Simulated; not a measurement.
# What a change does: single-point calculation on Pb

System: Pb (1 atom in the cell).
Method of run 1: DFT PBE, scalar-relativistic, plane waves, PAW, no spin polarisation.

The structure was built on a prototype by a generator; it need not be a known phase. Text and figures count atoms from 1; the logs count them from 0 in places.

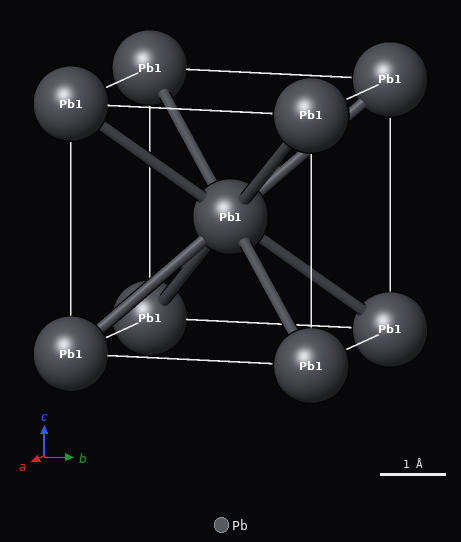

Fig. 1: The structure as given in the input (ball-and-stick view of the cell 2 times as large as that of the calculation, set on its symmetry axes, seen slightly off an axis; atoms are numbered from 1 in the order of the input).

## Input file, run 1
```yaml
crystal:
  lattice:
    - [-1.964407857, 1.964407857, 1.964407857]
    - [1.964407857, -1.964407857, 1.964407857]
    - [1.964407857, 1.964407857, -1.964407857]
  atoms:
    - { symbol: Pb, position: [0.0, 0.0, 0.0] }
basis:
  ecutwfc: 600
  ecutrho_ratio: 5
kpoints:
  mp_grid: { grid: [8, 8, 8] }
hamiltonian:
  xc: pbe
scf:
  occupations: { method: gaussian, width: 0.05 }
output:
  forces: true
  stress: true
  eigenvalues: true
```

Hardware: 2 threads of an Arm (aarch64) CPU, shared host.

## Output, shortened to warnings, some set-up lines, iterations and results (run 1)
```
Basis set: ecut = 600 eV, 959 PW (Γ), exchange–correlation on 64×64×64 points (8 copies of the dense FFT grid, shifted against one another)
Symmetry: 48 space group operations
k-points: 29 of 512
Initial density: superposition of atomic densities (neutral atoms: chi_scale 0, normalization atom), corrected by the library's trained network
[...]
SCF iter   1: F=—  HF=-11906.385415 eV  |F-HF|=—  |Δ(HF+E_count)|=         —  Δρ=7.76e-4  dr2=8.28e-5  ethr=1.77e-3  ⟨swp⟩=5.8  Hψ=2136  notcnv=0
SCF iter   2: F=—  HF=-11906.385054 eV  |F-HF|=—  |Δ(HF+E_count)|=   3.61e-4  Δρ=4.64e-4  dr2=2.69e-5  ethr=5.92e-7  ⟨swp⟩=2.2  Hψ=772  notcnv=0
SCF iter   3: F=—  HF=-11906.385068 eV  |F-HF|=—  |Δ(HF+E_count)|=   1.38e-5  Δρ=1.10e-4  dr2=1.89e-6  ethr=1.92e-7  ⟨swp⟩=2.0  Hψ=512  notcnv=0
SCF iter   4: F=—  HF=-11906.385071 eV  |F-HF|=—  |Δ(HF+E_count)|=   2.66e-6  Δρ=2.99e-5  dr2=2.65e-7  ethr=1.35e-8  ⟨swp⟩=2.7  Hψ=466  notcnv=0
SCF iter   5: F=-11906.385071 eV  HF=-11906.385071 eV  |F-HF|=2.50e-9  |Δ(HF+E_count)|=   4.06e-8  Δρ=2.84e-6  dr2=2.41e-9  ethr=1.89e-9  ⟨swp⟩=2.0  Hψ=516  notcnv=0
SCF iter   6: F=-11906.385071 eV  HF=-11906.385071 eV  |F-HF|=1.87e-10  |Δ(HF+E_count)|=  6.89e-10  Δρ=6.07e-7  dr2=1.75e-10  ethr=1.72e-11  ⟨swp⟩=2.7  Hψ=1371  notcnv=0
SCF 1 converged in 6 iterations: F = -11906.385071 eV  dr2 = 1.75e-10
SCF converged after 6 iterations
Free energy (F): -11906.385071 eV
Harris-Foulkes:  -11906.385071 eV  (|F-HF|=1.87e-10)
Internal energy: -11906.384424 eV  (E = F + TS)
E sigma→0 (E₀):  -11906.384747 eV
Entropy (-TS):   -0.000647 eV (-0.647 meV/atom)
Fermi energy:    10.995767 eV
--- Per-component energies (eV) ---
  E_band       = -36.865304
  E_kinetic    = 289.213162
  E_local      = -1014.801857  (includes V_loc(G=0)·N_el)
  E_nonlocal   = 349.484443
  E_hartree    = 403.320983
  E_xc         = -220.901319
  E_vxc        = -132.661353  (∫ρ·V_xc dr)
  E_paw        = -10405.547711  (= ΣΔE_a)
  E_vpaw       = -334.741149  (= ΣTr[D̂ρ^β])
  E_aug_tail   = -0.000000  (compensation charges beyond the density's cutoff)
  E_ewald      = -1307.152124
  E_smearing   = -0.000647  (= −TS)
  E_closure    = 0.000000  (closes the sum)
  Σ components = -11906.385071   (vs F -11906.385071, Δ=0.00e0)
--- Forces (eV/Å), atoms counted from 1 ---
  atom   1  Pb    -0.00000000     0.00000000     0.00000000
  max |Σ_I F_I| component: 7.40e-32 eV/Å
--- Stress (GPa, compression-positive) ---
        2.447790       0.000000       0.000000
       -0.000000       2.447790       0.000000
       -0.000000      -0.000000       2.447790
  P = ⅓ Tr σ = 2.4478 GPa (24.478 kbar)
```

The input of run 2 differs as follows (lines with − go, lines with + come):
```diff
-    - [-1.964407857, 1.964407857, 1.964407857]
-    - [1.964407857, -1.964407857, 1.964407857]
-    - [1.964407857, 1.964407857, -1.964407857]
+    - [-1.9750357182, 1.9750357182, 1.9750357182]
+    - [1.9750357182, -1.9750357182, 1.9750357182]
+    - [1.9750357182, 1.9750357182, -1.9750357182]
```

Predict how the results change.

With the same functional and potentials, run 2 lies 6.3 meV per atom lower. The pressure goes from 2.45 to 1.62 GPa. The volume per atom goes from 30.32 to 30.82 Å³. The cell is scaled evenly with the atoms at fixed fractional positions, so −ΔP/Δ ln V estimates the bulk modulus midway between the two volumes: about 51 GPa. The number of SCF iterations is the same. The plane waves at Γ go from 959 to 1055.

## Output, shortened to warnings, some set-up lines, iterations and results (run 2)
```
Basis set: ecut = 600 eV, 1055 PW (Γ), exchange–correlation on 64×64×64 points (8 copies of the dense FFT grid, shifted against one another)
Symmetry: 48 space group operations
k-points: 29 of 512
Initial density: superposition of atomic densities (neutral atoms: chi_scale 0, normalization atom), corrected by the library's trained network
[...]
SCF iter   1: F=—  HF=-11906.391707 eV  |F-HF|=—  |Δ(HF+E_count)|=         —  Δρ=7.13e-4  dr2=6.99e-5  ethr=1.77e-3  ⟨swp⟩=5.8  Hψ=2136  notcnv=0
SCF iter   2: F=—  HF=-11906.391324 eV  |F-HF|=—  |Δ(HF+E_count)|=   3.83e-4  Δρ=4.37e-4  dr2=2.40e-5  ethr=4.99e-7  ⟨swp⟩=2.3  Hψ=793  notcnv=0
SCF iter   3: F=—  HF=-11906.391337 eV  |F-HF|=—  |Δ(HF+E_count)|=   1.34e-5  Δρ=1.14e-4  dr2=1.52e-6  ethr=1.71e-7  ⟨swp⟩=2.0  Hψ=510  notcnv=0
SCF iter   4: F=—  HF=-11906.391341 eV  |F-HF|=—  |Δ(HF+E_count)|=   3.55e-6  Δρ=2.77e-5  dr2=2.23e-7  ethr=1.08e-8  ⟨swp⟩=2.2  Hψ=406  notcnv=0
SCF iter   5: F=-11906.391341 eV  HF=-11906.391341 eV  |F-HF|=3.89e-9  |Δ(HF+E_count)|=   5.22e-8  Δρ=3.16e-6  dr2=3.41e-9  ethr=1.60e-9  ⟨swp⟩=2.0  Hψ=516  notcnv=0
SCF iter   6: F=-11906.391341 eV  HF=-11906.391341 eV  |F-HF|=2.36e-10  |Δ(HF+E_count)|=   1.97e-9  Δρ=6.52e-7  dr2=2.01e-10  ethr=2.44e-11  ⟨swp⟩=2.9  Hψ=1398  notcnv=0
SCF 1 converged in 6 iterations: F = -11906.391341 eV  dr2 = 2.01e-10
SCF converged after 6 iterations
Free energy (F): -11906.391341 eV
Harris-Foulkes:  -11906.391341 eV  (|F-HF|=2.36e-10)
Internal energy: -11906.390694 eV  (E = F + TS)
E sigma→0 (E₀):  -11906.391018 eV
Entropy (-TS):   -0.000647 eV (-0.647 meV/atom)
Fermi energy:    10.766585 eV
--- Per-component energies (eV) ---
  E_band       = -40.025710
  E_kinetic    = 288.961961
  E_local      = -1025.542626  (includes V_loc(G=0)·N_el)
  E_nonlocal   = 349.476963
  E_hartree    = 407.143250
  E_xc         = -220.786741
  E_vxc        = -132.504836  (∫ρ·V_xc dr)
  E_paw        = -10405.525290  (= ΣΔE_a)
  E_vpaw       = -334.703116  (= ΣTr[D̂ρ^β])
  E_aug_tail   = -0.000000  (compensation charges beyond the density's cutoff)
  E_ewald      = -1300.118210
  E_smearing   = -0.000647  (= −TS)
  E_closure    = 0.000000  (closes the sum)
  Σ components = -11906.391341   (vs F -11906.391341, Δ=0.00e0)
--- Forces (eV/Å), atoms counted from 1 ---
  atom   1  Pb    -0.00000000     0.00000000    -0.00000000
  max |Σ_I F_I| component: 7.40e-32 eV/Å
--- Stress (GPa, compression-positive) ---
        1.624932      -0.000000       0.000000
       -0.000000       1.624932       0.000000
       -0.000000       0.000000       1.624932
  P = ⅓ Tr σ = 1.6249 GPa (16.249 kbar)
```

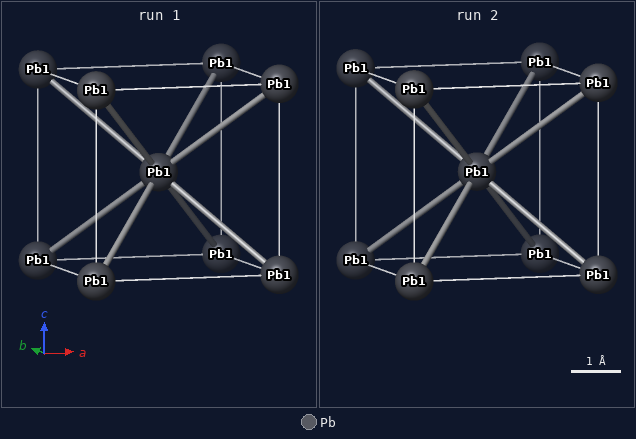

Fig. 2: The two input geometries at one scale (ball-and-stick view of the cell 2 times as large as that of the calculation, set on its symmetry axes, seen slightly off an axis). The atoms keep their places relative to the cell (all moves are under 0.005 Å). The volume changes by +1.6 %, with a = b = c 3.929 → 3.950 Å (+0.5 %). Among the contacts that change: Pb1–Pb1 3.402 → 3.421 Å.

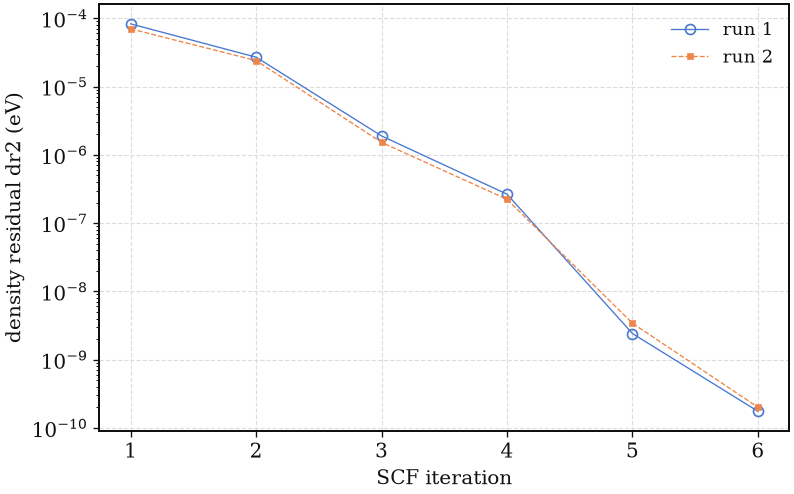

Fig. 3: Convergence of the two runs: density residual dr2 against the SCF iteration. Run 1 takes 6 iterations in all, and run 2 takes 6.

## The two runs side by side

```tsv
quantity	run 1	run 2
outcome	converged	converged
free energy per atom (eV)	−11906.3851	−11906.3913
energy per atom, smearing taken to zero (eV)	−11906.3847	−11906.3910
gap on the mesh (eV)	0.00	0.00
pressure (GPa)	2.45	1.62
volume per atom (Å³)	30.32	30.82
largest force (eV/Å)	0.000	0.000
SCF iterations	6	6
irreducible k-points	29	29
plane waves at Γ	959	1055
wall time (shared host)	0.99 s	0.67 s
```

For both runs: Spin–orbit coupling is left out, which matters for Pb.
